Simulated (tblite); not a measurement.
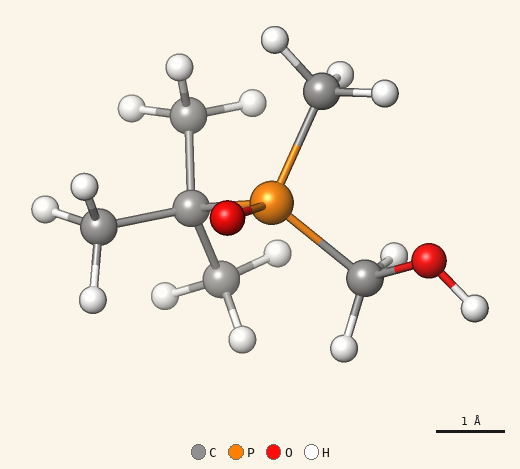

Starting structure of C₆H₁₅O₂P. The picture is a ball-and-stick view, seen at a tilt.

Level of theory: tblite 0.8.0, GFN2-xTB geometry optimisation, gas phase.

```xyz
24

C    -1.2676   -1.0420   -1.1158
C    -0.9805    0.1427   -0.2126
C    -1.9968    0.2760    0.9055
C    -0.9718    1.4555   -0.9649
P     0.6871   -0.0496    0.5231
C     1.7308    1.3455   -0.0197
O     0.6368   -0.0296    2.0082
C     1.5050   -1.5250   -0.1478
O     2.8162   -1.4972    0.2816
H    -0.7105   -0.9247   -2.0579
H    -0.9488   -1.9663   -0.5869
H    -2.3616   -1.0790   -1.3547
H    -2.9542    0.7189    0.5333
H    -2.2316   -0.7355    1.3055
H    -1.6425    0.9527    1.7269
H    -0.3202    1.3519   -1.8460
H    -1.9933    1.7625   -1.2702
H    -0.5599    2.2214   -0.2784
H     2.8061    1.0810    0.1429
H     1.4564    2.2911    0.4729
H     1.5718    1.4608   -1.1001
H     1.5279   -1.3714   -1.2599
H     0.9700   -2.4497    0.0990
H     3.2196   -2.3702    0.0569
```

Question: What does the optimiser find from here?

Answer: H23 moves most after the best rigid fit: 1.75 Å. Largest moves by element: H 1.75 Å, O 1.37 Å, C 1.03 Å, P 0.31 Å. Among the contacts that change: P5–C8 1.815 → 1.862 Å, C2–P5 1.833 → 1.867 Å, C1–H12 1.120 → 1.089 Å, C1–H11 1.112 → 1.088 Å. Among the angles between lasting bonds that change: P5–C8–H22 105.3° → 112.6°, P5–C6–H21 106.9° → 113.2°, C4–C2–P5 106.6° → 112.1°. Among other motions, groups turn about C8–O9 by about 120°, C2–P5 by about 65°, C2–C3 by about 25°. The energy falls by 22.1 kcal/mol in 225 geometry steps.

The structure at the end:

```xyz
24

C    -1.6477   -1.2526   -0.5721
C    -0.9717    0.0839   -0.2864
C    -1.7097    0.8182    0.8279
C    -0.8916    0.9309   -1.5488
P     0.7180   -0.3253    0.3949
C     1.5575    1.2300    0.8781
O     0.6892   -1.3010    1.4966
C     1.7866   -0.9850   -0.9802
O     2.9644   -1.4261   -0.3671
H    -1.1492   -1.7719   -1.3893
H    -1.6060   -1.8833    0.3139
H    -2.6912   -1.1042   -0.8460
H    -2.7662    0.9235    0.5855
H    -1.6232    0.2551    1.7561
H    -1.2927    1.8115    0.9833
H    -0.3515    0.4068   -2.3345
H    -1.8967    1.1448   -1.9103
H    -0.3934    1.8784   -1.3567
H     2.6011    0.9695    1.0524
H     1.1238    1.5762    1.8137
H     1.4967    2.0020    0.1188
H     2.0617   -0.2155   -1.7020
H     1.2749   -1.8080   -1.5010
H     2.7050   -1.9381    0.4143
```

After the run, drawn alike:

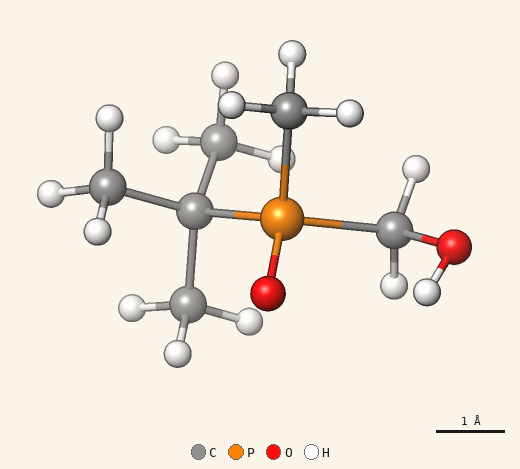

Cost: the GFN2-xTB geometry optimisation behind this (24 atoms in its input) took 1.6 s (wall time) on one thread of Intel Xeon 6975P-C, with a peak memory of 0.18 GiB. The host was shared, so the time is rough.
